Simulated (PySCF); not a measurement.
# Run report: C2H6BP, NMR shielding calculation

The run: NMR shielding calculation of C2H6BP, SMILES C=CBP. Method and program: GIAO PBE0/pcSseg-1 NMR shielding, non-relativistic, gas phase (PySCF 2.14.0).

The geometry comes from this level: GFN2-xTB. It belongs to a series of runs on one base structure; here: PBE0/pcSseg-1; grid level 3. Figures and captions count atoms from 1; the log counts them from 0 in places.

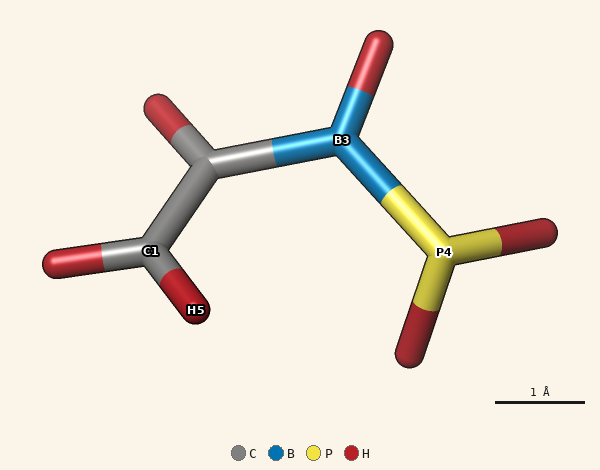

**Figure 1.** The input geometry (stick view, seen at a tilt; atoms are numbered from 1 in the order of the input). Bond lengths as drawn: B–C 1.54 Å, B–H 1.17 Å, B–P 1.87 Å, C–C 1.33 Å, C–H 1.08 to 1.09 Å and H–P 1.38 Å.

**The input**
```
{"job": {"kind": "nmr", "xc": "PBE0", "basis": "pcSseg-1", "pop": false, "grid": 3}, "charge": 0, "multiplicity": 1}
C     -1.346506    -0.959802     0.056958
C     -1.041393     0.324451    -0.131283
B      0.329155     0.951125     0.204658
P      1.861466    -0.100137     0.411628
H     -0.613805    -1.654670     0.442427
H     -2.327728    -1.366121    -0.136254
H     -1.829598     0.970899    -0.504911
H      0.408933     2.092756     0.462162
H      1.759570    -0.970007    -0.655216
H      2.808789     0.716159    -0.172698
```

The first line tells a small driver script what to run in PySCF; the rest is the geometry in Å.

Command:
```bash
OMP_NUM_THREADS=1 python <driver script> task.json out
```

**The program's output**
```
coarse grid: 8608 points
cycle   1  E = -445.6400721527  dE =  2.380e-01  |g| = 2.818e-01  |ddm| = 2.685e+00
cycle   2  E = -445.6349818085  dE =  5.090e-03  |g| = 3.163e-01  |ddm| = 5.939e-01
cycle   3  E = -445.6635892584  dE = -2.861e-02  |g| = 6.053e-02  |ddm| = 3.533e-01
cycle   4  E = -445.6644216734  dE = -8.324e-04  |g| = 2.586e-02  |ddm| = 6.427e-02
cycle   5  E = -445.6645926354  dE = -1.710e-04  |g| = 4.899e-03  |ddm| = 2.343e-02
cycle   6  E = -445.6646006028  dE = -7.967e-06  |g| = 1.446e-03  |ddm| = 8.847e-03
final grid: 120312 points
cycle   7  E = -445.6875133816  dE = -1.902e-05  |g| = 6.463e-03  |ddm| = 2.201e-02
cycle   8  E = -445.6875087462  dE =  4.635e-06  |g| = 7.514e-03  |ddm| = 1.408e-02
cycle   9  E = -445.6875255688  dE = -1.682e-05  |g| = 2.334e-04  |ddm| = 8.167e-03
cycle  10  E = -445.6875255868  dE = -1.801e-08  |g| = 7.258e-05  |ddm| = 4.710e-04
cycle  11  E = -445.6875255879  dE = -1.132e-09  |g| = 4.844e-05  |ddm| = 1.279e-04
cycle  12  E = -445.6875255886  dE = -6.594e-10  |g| = 1.206e-05  |ddm| = 4.573e-05
```

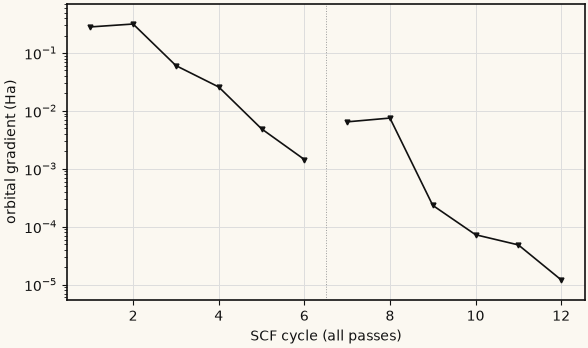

**Figure 2.** Convergence of the self-consistent field: orbital gradient against the SCF cycle. The dotted line marks the change from a coarse to the final integration grid. The first 6 cycles use a coarse grid, the final grid takes over at cycle 7, and the field converges after 12 cycles in all.

```
converged SCF energy = -445.6875255886

GIAO shielding tensors (ppm)
atom      isotropic    diamagn.    paramagn.     s11        s22        s33       span
  0 C       39.144     256.158    -217.014    -76.138     33.130    160.440    236.579
  1 C       34.142     256.766    -222.624    -91.578     16.803    177.200    268.778
  2 B       18.580     194.439    -175.859    -74.721      0.357    130.103    204.825
  3 P      510.500     968.591    -458.091    436.006    493.397    602.098    166.091
  4 H       25.185      32.743      -7.559     21.692     24.553     29.308      7.616
  5 H       25.129      29.695      -4.567     22.807     24.970     27.609      4.803
  6 H       24.202      30.865      -6.663     21.097     24.513     26.997      5.900
  7 H       23.455      29.956      -6.501     15.985     26.363     28.016     12.031
  8 H       28.923      31.448      -2.525     24.062     27.428     35.278     11.216
  9 H       28.998      29.983      -0.984     24.602     26.485     35.908     11.306
```

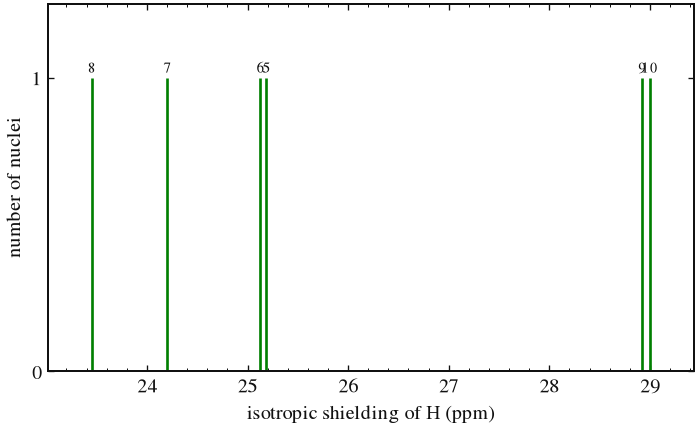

**Figure 3.** Isotropic shieldings of the hydrogen nuclei in this fixed geometry, labelled by atom number; shielding grows to the right, so chemical shift grows to the left. The least shielded is H8 (23.5 ppm), the most shielded H10 (29.0 ppm).

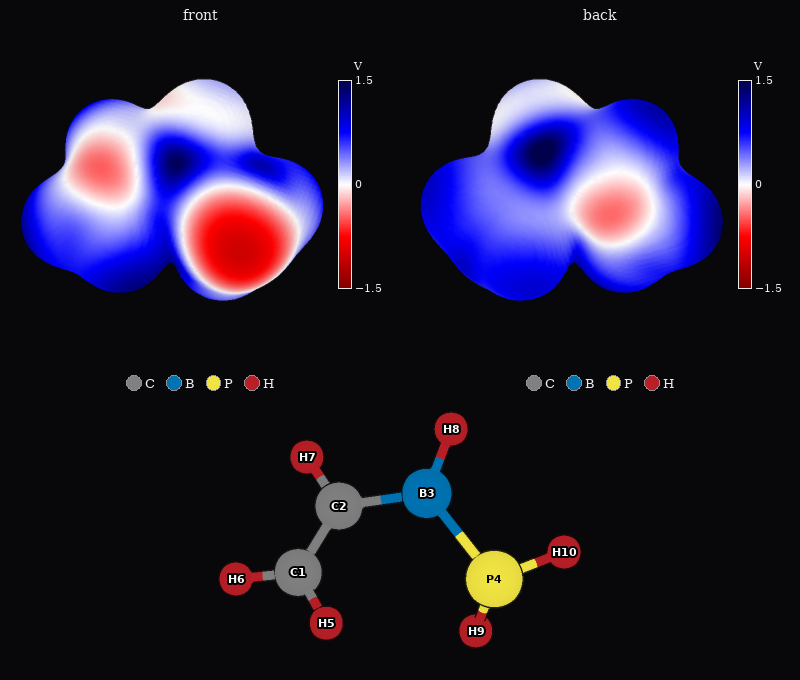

**Figure 4.** The electrostatic potential painted on the density surface at 0.004 e/bohr³, seen face on and from behind; the colour scale runs from red (negative) to blue (positive). The bare structure is drawn below in the same view. Its dipole moment is 1.24 D.

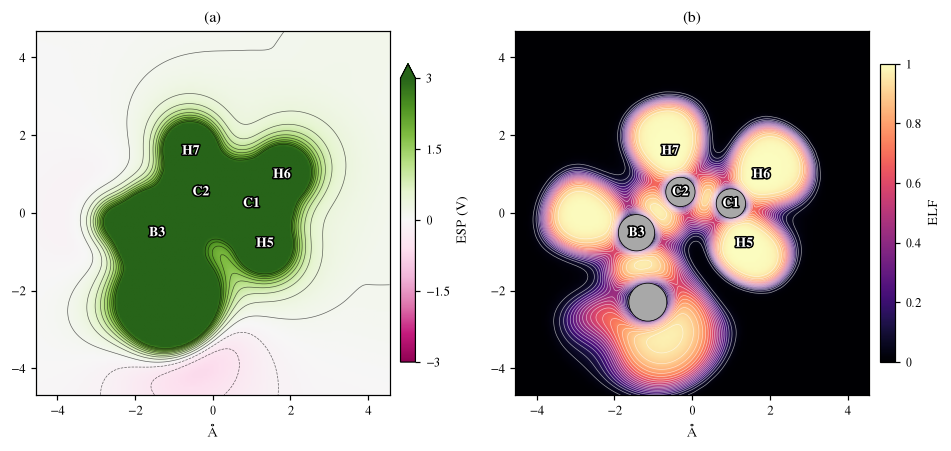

**Figure 5.** (a) molecular electrostatic potential; (b) electron localisation function on the plane of atoms H5, C1 and H6. Grey discs, where drawn, cover atomic cores. C–C (1.33 Å): the ELF peaks at about 0.95 between the atoms (a multiple bond by its length, whose ELF region spreads away from the axis). C–H (1.08 Å): the ELF climbs to about 1 towards the hydrogen, as it does in any bond to H; a covalent bond by its length.

**Results in brief**

```json
{"quantity": "outcome", "value": "converged"}
{"quantity": "total energy", "value": "−445.687526 hartree"}
{"quantity": "HOMO", "value": "−7.17 eV"}
{"quantity": "LUMO", "value": "−2.04 eV"}
{"quantity": "dipole moment", "value": "1.24 D"}
{"quantity": "isotropic shielding, C", "value": "34.1 to 39.1 ppm"}
{"quantity": "isotropic shielding, B", "value": "18.6 ppm"}
{"quantity": "isotropic shielding, P", "value": "510.5 ppm"}
{"quantity": "isotropic shielding, H", "value": "23.5 to 29.0 ppm"}
{"quantity": "hardware", "value": "1 CPU thread, shared host"}
{"quantity": "wall time", "value": "7.1 s"}
{"quantity": "peak memory", "value": "0.53 GiB"}
```

**Notes**

Settings chosen away from the usual ones: PBE0/pcSseg-1; grid level 3.

Hardware used: one thread of Arm Neoverse V2. The machine was shared with other jobs.
